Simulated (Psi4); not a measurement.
# singlet CH2NO−: levels of theory compared

We compute a comparison of 4 runs (HF/STO-3G, HF/3-21G, B3LYP/6-31G*, wB97X-V/aug-cc-pVDZ) of singlet CH2NO−. 

The calculation is run with Psi4 1.11.

**1. The system as given**

CH2NO− has 5 atoms, charge -1, and is taken as a singlet. SMILES of the parent species: `C=N[O]`. Geometry: relaxed at GFN2-xTB. That shape belongs to the parent species and isn't relaxed for this state.

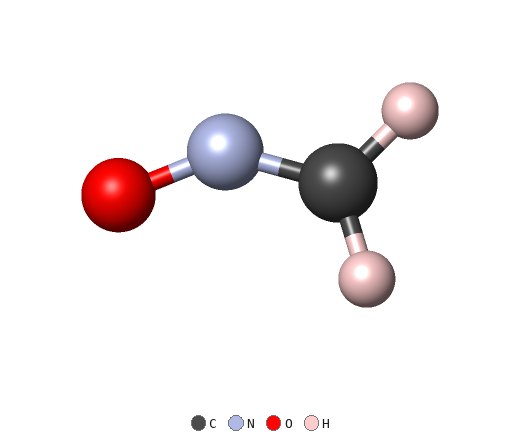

The structure, seen from a chosen angle (carbon dark grey, nitrogen light blue, oxygen red, hydrogen pink).

**2. Energy and gradient at HF/STO-3G (run 1)**

job.in reads:

```
memory 1600 MB

molecule m {
  -1 1
  C     -0.68096281     0.55374645    -0.29723502
  N      1.23204474    -0.28308097     0.80383280
  O      2.49413613    -2.18204786     1.03647698
  H     -1.83925154    -0.58143093    -1.56114055
  H     -1.20596652     2.49281332     0.01808468
  units bohr
  symmetry c1
  no_reorient
  no_com
}

set globals {
  puream        true
  e_convergence 1e-09
  d_convergence 1e-08
  scf_type      pk
}

energy_value = gradient('hf/STO-3G')
```

Started as:

```
$ psi4 -i job.in -o job.out -n 1
```

job.out:

```text
[...]
  Running in c1 symmetry.
[...]
  Nuclear repulsion =   65.778317602259619
[...]
  Multiplicity = 1
[...]
  Nalpha       = 12
  Nbeta        = 12
[...]
    Number of basis functions: 17
[...]
   @RHF iter   1:  -165.71677428220610   -1.32580e+00   1.99443e-02 ADIIS/DIIS
[...]
   @RHF iter  12:  -165.82974102122961   -3.41061e-13   6.33034e-09 DIIS
[...]
    Orbital Energies [Eh]
    ---------------------
    Doubly Occupied:
       1A    -19.785241     2A    -15.034486     3A    -10.655152
       4A     -1.019695     5A     -0.708688     6A     -0.407696
       7A     -0.297953     8A     -0.220220     9A     -0.179914
      10A     -0.120043    11A      0.092943    12A      0.130015
[...]
  @RHF Final Energy:  -165.82974102122961
   => Energetics <=
    Nuclear Repulsion Energy =             65.7783176022596194
    One-Electron Energy =                -366.8038543896360011
    Two-Electron Energy =                 135.1957957661467731
    Total Energy =                       -165.8297410212296086
[...]
 Multipole Moments:
 ------------------------------------------------------------------------------------
     Multipole            Electronic (a.u.)      Nuclear  (a.u.)        Total (a.u.)
 ------------------------------------------------------------------------------------
 L = 1.  Multiply by 2.5417464519 to convert [e a0] to [Debye]
 Dipole X            :        -22.6005741           21.4464073           -1.1541668
 Dipole Y            :         14.9146725          -14.2040886            0.7105839
 Dipole Z            :        -11.1818059           10.5921794           -0.5896264
 Magnitude           :                                                    1.4780696
[...]
  -Total Gradient:
     Atom            X                  Y                   Z
    ------   -----------------  -----------------  -----------------
       1        0.073940837487     0.017433488586     0.060620854378
       2       -0.017383869198    -0.172411680700    -0.075489148650
       3       -0.074509830779     0.168105615980     0.006501165717
       4        0.011758376267    -0.009846291216     0.005149940336
       5        0.006194486223    -0.003281132648     0.003217188218
[...]
```

Wall time 1.5 s (1 thread of AMD EPYC 9R45 (Zen 5), shared host); peak memory 0.18 GiB.

**3. Energy and gradient at HF/3-21G (run 2)**

job.dat reads:

```
memory 1.6 GB

molecule {
  -1 1
  C
  N 1 R2
  O 2 R3 1 A3
  H 1 R4 2 A4 3 D4
  H 1 R5 4 A5 2 D5

  R2 = 1.249153
  R3 = 1.212852
  A3 = 141.93609
  R4 = 1.088063
  A4 = 123.19773
  D4 = 0.12063
  R5 = 1.076071
  A5 = 118.4463
  D5 = 179.89329
  units angstrom
  symmetry c1
  no_reorient
  no_com
}

set {
  reference rhf
  puream true
  e_convergence 1e-09
  d_convergence 1e-08
  scf_type pk
}

e, wfn = gradient('scf/3-21G', return_wfn=True)
oeprop(wfn, 'WIBERG_LOWDIN_INDICES', 'DIPOLE', 'MULLIKEN_CHARGES', title='SCF')
```

Started as:

```
$ psi4 -i job.dat -o job.out -n 1
```

job.out:

```text
[...]
  Running in c1 symmetry.
[...]
  Nuclear repulsion =   65.778317508364111
[...]
  Multiplicity = 1
[...]
  Nalpha       = 12
  Nbeta        = 12
[...]
    Number of basis functions: 31
[...]
   @RHF iter   1:  -167.13772077605421   -4.52374e-01   1.26208e-02 ADIIS/DIIS
[...]
   @RHF iter  13:  -167.21861305751028   -1.27898e-12   8.10850e-09 DIIS
[...]
    Orbital Energies [Eh]
    ---------------------
    Doubly Occupied:
       1A    -20.116077     2A    -15.262241     3A    -10.915599
       4A     -1.161814     5A     -0.844101     6A     -0.509308
       7A     -0.404860     8A     -0.363427     9A     -0.307621
      10A     -0.250354    11A     -0.058875    12A     -0.024149
[...]
  @RHF Final Energy:  -167.21861305751028
   => Energetics <=
    Nuclear Repulsion Energy =             65.7783175083641112
    One-Electron Energy =                -365.5570113167570412
    Two-Electron Energy =                 132.5600807508826335
    Total Energy =                       -167.2186130575102823
[...]
  -Total Gradient:
     Atom            X                  Y                   Z
    ------   -----------------  -----------------  -----------------
       1        0.000087863862     0.039634791209     0.035828964810
       2       -0.000367968819    -0.157994566673     0.033567424664
       3        0.000219384027     0.116753841666    -0.086410512403
       4       -0.000055814617     0.001561796051     0.011686497156
       5        0.000116535547     0.000044137748     0.005327625774
[...]
 Multipole Moments:
 ------------------------------------------------------------------------------------
     Multipole            Electronic (a.u.)      Nuclear  (a.u.)        Total (a.u.)
 ------------------------------------------------------------------------------------
 L = 1.  Multiply by 2.5417464519 to convert [e a0] to [Debye]
 Dipole X            :         -0.0013712            0.0016449            0.0002738
 Dipole Y            :         -0.4064438            0.5390595            0.1326157
 Dipole Z            :          2.7476709           -3.2322797           -0.4846088
 Magnitude           :                                                    0.5024268
[...]
  Mulliken Charges: (a.u.)
   Center  Symbol    Alpha    Beta     Spin     Total
       1     C     3.13307  3.13307  0.00000 -0.26613
       2     N     3.55524  3.55524  0.00000 -0.11048
       3     O     4.35905  4.35905  0.00000 -0.71811
       4     H     0.48907  0.48907  0.00000  0.02186
       5     H     0.46357  0.46357  0.00000  0.07285
   Total alpha = 12.00000, Total beta = 12.00000, Total charge = -1.00000
  Wiberg Bond Indices using Orthogonal Lowdin Orbitals:
[...]
```

It took 1.6 s on 1 thread of AMD EPYC 9R45 (Zen 5), shared host; peak memory 0.18 GiB.

**4. Energy and gradient at B3LYP/6-31G(d) (Cartesian functions) (run 3)**

input.json reads:

```json
{
 "schema_name": "qcschema_input",
 "schema_version": 1,
 "molecule": {
  "schema_name": "qcschema_molecule",
  "schema_version": 2,
  "symbols": ["C", "N", "O", "H", "H"],
  "geometry": [-0.68096281, 0.55374645, -0.29723502, 1.23204474, -0.28308097, 0.8038328, 2.49413613, -2.18204786, 1.03647698, -1.83925154, -0.58143093, -1.56114055, -1.20596652, 2.49281332, 0.01808468],
  "molecular_charge": -1,
  "molecular_multiplicity": 1,
  "fix_symmetry": "c1"
 },
 "driver": "gradient",
 "model": {
  "method": "b3lyp",
  "basis": "6-31G*"
 },
 "keywords": {
  "puream": false,
  "e_convergence": 1e-09,
  "d_convergence": 1e-08,
  "scf_type": "pk",
  "dft_radial_points": 99,
  "dft_spherical_points": 590,
  "scf_properties": ["MULLIKEN_CHARGES", "WIBERG_LOWDIN_INDICES", "QUADRUPOLE"]
 }
}
```

Started as:

```
$ psi4 --qcschema input.json -n 1 --memory 1600MB
```

stdout (excerpt; [...] marks lines left out):

```text
[...]
  Running in c1 symmetry.
[...]
  Nuclear repulsion =   65.778317602259619
[...]
  Multiplicity = 1
[...]
  Nalpha       = 12
  Nbeta        = 12
[...]
    Number of basis functions: 49
[...]
   @RKS iter   1:  -168.89830098336859   -5.50444e-02   1.47324e-02 ADIIS/DIIS
[...]
   @RKS iter  12:  -169.16233484485264   -5.68434e-13   1.80448e-09 DIIS
[...]
  @RKS Final Energy:  -169.16233484485264
   => Energetics <=
    Nuclear Repulsion Energy =             65.7783176022596194
    One-Electron Energy =                -367.0586523261807201
    Two-Electron Energy =                 149.8892903674475008
    DFT Exchange-Correlation Energy =     -17.7712904883790479
    Empirical Dispersion Energy =           0.0000000000000000
    VV10 Nonlocal Energy =                  0.0000000000000000
    Total Energy =                       -169.1623348448526372
[...]
 Multipole Moments:
 ------------------------------------------------------------------------------------
     Multipole            Electronic (a.u.)      Nuclear  (a.u.)        Total (a.u.)
 ------------------------------------------------------------------------------------
 L = 1.  Multiply by 2.5417464519 to convert [e a0] to [Debye]
 Dipole X            :          2.3036073           -2.5421131           -0.2385058
 Dipole Y            :         -1.3712114            1.6267012            0.2554898
 Dipole Z            :          1.1941568           -1.2766059           -0.0824491
 Magnitude           :                                                    0.3591071
 L = 2.  Multiply by 1.3450342976 to convert [e a0^2] to [Debye ang]
 Quadrupole XX       :        -65.9461282           48.2939389          -17.6521893
 Quadrupole XY       :         38.8996054          -37.1144663            1.7851390
[...]
  Mulliken Charges: (a.u.)
   Center  Symbol    Alpha    Beta     Spin     Total
[...]
  -Total Gradient:
     Atom            X                  Y                   Z
    ------   -----------------  -----------------  -----------------
       1        0.030106242557     0.019494759946     0.029152439233
       2       -0.019516869047    -0.124969529134    -0.059718908260
       3       -0.036674447281     0.109610301210     0.012928673631
       4        0.020044630955     0.008683843004     0.017967471023
       5        0.006039451936    -0.012818089933    -0.000329954782
[...]
```

The result, in JSON:

```text
{
 "driver": "gradient",
 "model": {
  "method": "b3lyp",
  "basis": "6-31G*"
 },
 "success": true,
 "return_result": [0.03010624255677019, 0.01949475994648868, 0.02915243923301894, -0.019516869046669022, -0.12496952913447597, -0.05971890825968276, -0.036674447280577505, 0.1096103012102525, 0.012928673630987507, 0.02004463095501266, 0.008683843003694763, 0.017967471023362616, 0.00603945193617865, -0.012818089933320315, -0.0003299547822403215],
 "properties": {
  "calcinfo_nbasis": 49,
  "calcinfo_nmo": 49,
  "calcinfo_nalpha": 12,
  "calcinfo_nbeta": 12,
  "calcinfo_natom": 5,
  "nuclear_repulsion_energy": 65.77831760225962,
  "return_energy": -169.16233484485264,
  "return_gradient": [0.03010624255677019, 0.01949475994648868, 0.02915243923301894, -0.019516869046669022, -0.12496952913447597, -0.05971890825968276, -0.036674447280577505, 0.1096103012102525, 0.012928673630987507, 0.02004463095501266, 0.008683843003694763, 0.017967471023362616, 0.00603945193617865, -0.012818089933320315, -0.0003299547822403215],
  "scf_one_electron_energy": -367.0586523261807,
  "scf_two_electron_energy": 149.8892903674475,
  "scf_xc_energy": -17.771290488379048,
  "scf_dipole_moment": [-0.2385057854295547, 0.25548977832420094, -0.0824490850713715],
  "scf_total_energy": -169.16233484485264,
  "scf_total_gradient": [0.03010624255677019, 0.01949475994648868, 0.02915243923301894, -0.019516869046669022, -0.12496952913447597, -0.05971890825968276, -0.036674447280577505, 0.1096103012102525, 0.012928673630987507, 0.02004463095501266, 0.008683843003694763, 0.017967471023362616, 0.00603945193617865, -0.012818089933320315, -0.0003299547822403215],
  "scf_iterations": 12
 }
}
```

It took 7.2 s on 1 thread of AMD EPYC 9R45 (Zen 5), shared host; peak memory 0.6 GiB.

**5. The energy at wB97X-V/aug-cc-pVDZ (run 4)**

ch2no.in reads:

```
memory 1.6 GB

molecule mol {
  -1 1
  C
  N 1 r2
  O 2 r3 1 a3
  H 1 r4 2 a4 3 d4
  H 1 r5 4 a5 2 d5

  r2 = 1.249153
  r3 = 1.212852
  a3 = 141.93609
  r4 = 1.088063
  a4 = 123.19773
  d4 = 0.12063
  r5 = 1.076071
  a5 = 118.4463
  d5 = 179.89329
  symmetry c1
  no_reorient
  no_com
}

set {
  basis                aug-cc-pVDZ
  puream               true
  e_convergence        1e-09
  d_convergence        1e-08
  scf_type             pk
  dft_radial_points    99
  dft_spherical_points 590
}

e = energy("wb97x-v")
```

Started as:

```
$ psi4 ch2no.in ch2no.out -n 1
```

ch2no.out:

```text
[...]
  Running in c1 symmetry.
[...]
  Nuclear repulsion =   65.778317508364111
[...]
  Multiplicity = 1
[...]
  Nalpha       = 12
  Nbeta        = 12
[...]
    Number of basis functions: 87
[...]
   @RKS iter   1:  -168.94898366150349   -4.02416e-01   7.10403e-03 ADIIS/DIIS
[...]
   @RKS iter  15:  -169.16255561425785   -3.49587e-11   7.15125e-09 DIIS
[...]
    Orbital Energies [Eh]
    ---------------------
    Doubly Occupied:
       1A    -18.985545     2A    -14.249289     3A    -10.071492
       4A     -1.004136     5A     -0.733165     6A     -0.466185
       7A     -0.370584     8A     -0.358575     9A     -0.314863
      10A     -0.238276    11A     -0.101721    12A     -0.029631
[...]
  @RKS Final Energy:  -169.16255561425785
   => Energetics <=
    Nuclear Repulsion Energy =             65.7783175083641112
    One-Electron Energy =                -365.8415028709025592
    Two-Electron Energy =                 146.0835772402408566
    DFT Exchange-Correlation Energy =     -15.2795629305936753
    Empirical Dispersion Energy =           0.0000000000000000
    VV10 Nonlocal Energy =                  0.0966154386334040
    Total Energy =                       -169.1625556142578546
[...]
 Multipole Moments:
 ------------------------------------------------------------------------------------
     Multipole            Electronic (a.u.)      Nuclear  (a.u.)        Total (a.u.)
 ------------------------------------------------------------------------------------
 L = 1.  Multiply by 2.5417464519 to convert [e a0] to [Debye]
 Dipole X            :         -0.0007824            0.0016449            0.0008626
 Dipole Y            :         -0.2150902            0.5390595            0.3239693
 Dipole Z            :          2.7379834           -3.2322797           -0.4942963
 Magnitude           :                                                    0.5910040
[...]
```

Run time: 57 s. Hardware: 1 thread of AMD EPYC 9R45 (Zen 5), shared host; peak memory 1.1 GiB.

**6. The series**

```
run                               level  Cartesian functions      task  energy (Eh)  HOMO energy (eV)  LUMO energy (eV)  HOMO–LUMO gap (eV)  wall time
  1                           HF/STO-3G                   no  gradient  -165.829741              3.54             18.70               15.16      1.5 s
  2                            HF/3-21G                   no  gradient  -167.218613             -0.66             13.40               14.06      1.6 s
  3  B3LYP/6-31G* (Cartesian functions)                  yes  gradient  -169.162335              3.36              8.35                4.99      7.2 s
  4                 wB97X-V/aug-cc-pVDZ                   no    energy  -169.162556             -0.81              4.23                5.03       57 s
```

**7. What came out**

| quantity | value |
| --- | --- |
| run 4: total energy | -169.16256 Eh |
| run 4: HOMO energy | -0.81 eV |
| run 4: LUMO energy | 4.23 eV |
| run 4: HOMO–LUMO gap (to an unbound level, set by the basis) | 5.03 eV |

In words: The HOMO–LUMO gap runs from 4.99 eV (B3LYP/6-31G*) to 15.16 eV (HF/STO-3G). The two ends differ in method and basis. The empty levels of an anion lie above zero and hang on the basis. Totals of different functionals can't be ranked against each other. In runs 1, 3 the HOMO lies above zero, so the outermost electron may be held by the basis alone. In run 1 the basis is minimal, so dipoles, gaps and forces are rough. All runs together took 68 s, the longest 57 s.
